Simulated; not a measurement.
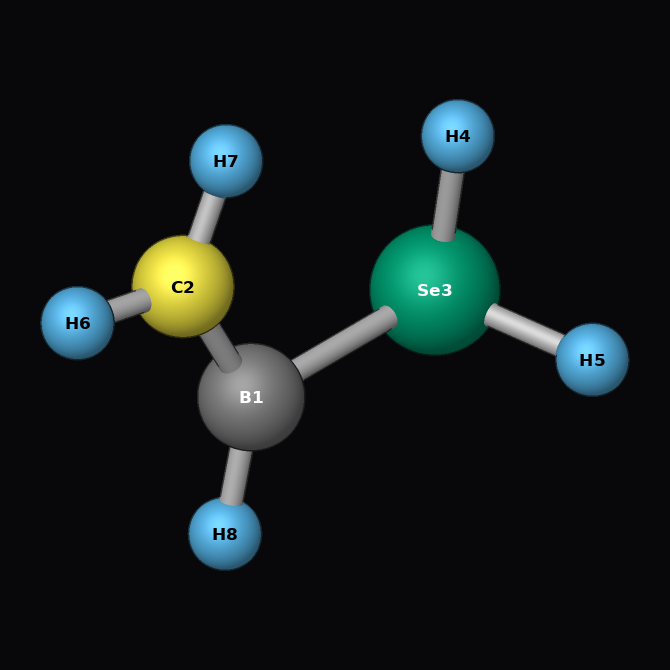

The questions are on Mulliken charges. The computed structure is the end point of a PBE0-D4/def2-TZVP optimisation. No frequency run is at hand to confirm it as a minimum. Level of theory: RKS PBE0-D4/def2-TZVP.

Which atom carries the highest charge (most positive or least negative)?

H4 (0.17 e).

And the lowest?

C2 (−0.37 e).

Give the Mulliken charges atom by atom.

```tsv
atom	value (e)
B1	−0.23
C2	−0.37
Se3	0.05
H4	0.17
H5	0.15
H6	0.12
H7	0.10
H8	0.01
```

Mulliken values depend strongly on the basis set and can even reverse the polarity of a bond.

Run time: the PBE0-D4/def2-TZVP run behind this (8 atoms in its input) needed 28 s of wall time on 2 threads of Arm Neoverse V2. The host was shared, and the program was a development build.
